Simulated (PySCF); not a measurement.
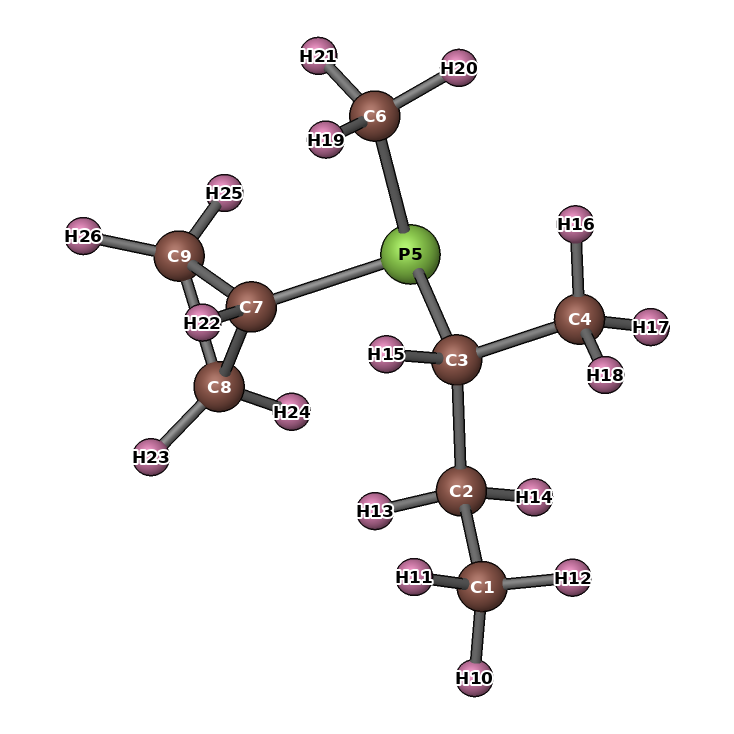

The questions are on isotropic NMR shieldings of the C atoms. The computed structure is the end point of a GFN2-xTB optimisation. No frequency run is at hand to confirm it as a minimum. Method: GIAO PBE0/pcSseg-1 NMR shielding, non-relativistic, gas phase (PySCF 2.14.0).

List the isotropic NMR shieldings of the C atoms.

```
atom  σ (ppm)
  C1    172.1
  C2    157.0
  C3    138.5
  C4    170.2
  C6    171.1
  C7    171.5
  C8    178.4
  C9    183.4
```

The geometry is semi-empirical. Around P such bond lengths and angles can be off by a tenth of an ångström or more and by several degrees, and values that hang on the shape move with them.

Run time: the PBE0/pcSseg-1 NMR shielding run behind this (26 atoms in its input) took 2.7 min (wall time) on one thread (processor not recorded).
